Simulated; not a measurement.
```xyz
9

Al   -1.5533    0.8327   -0.1320
Si    1.4961   -0.7759    0.6104
N    -2.1438    1.0728   -1.6352
H     0.4258   -0.2156   -0.3025
H    -1.4753    0.8598    1.4343
H     0.8604   -1.8187    1.4652
H     2.5695   -1.3559   -0.2452
H     2.0163    0.3441    1.4448
H    -2.1958    1.0565   -2.6397
```

Method: RKS PBE0/def2-SVP.

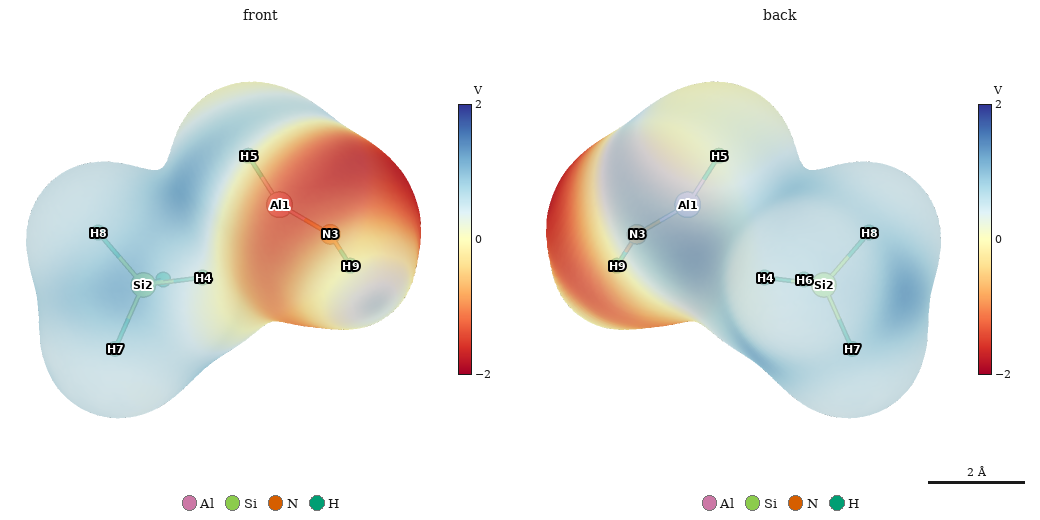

AlH2N···SiH4. The molecular electrostatic potential painted on the density surface at 0.001 e/bohr³, seen from the front and from behind; red is negative and blue positive.

Where is the surface potential most negative and most positive?

The most negative region (about −1.7 V) lies over N3, the most positive (about +1.2 V) over Al1 and Si2. N3 is a likely acceptor of a hydrogen bond.

Run time: the PBE0/def2-SVP relaxation behind this (9 atoms in its input) took 26 s of wall time on 2 threads of Arm Neoverse V2, with a peak memory of 0.15 GiB. The host was shared, so the time is rough. The program was a development build.
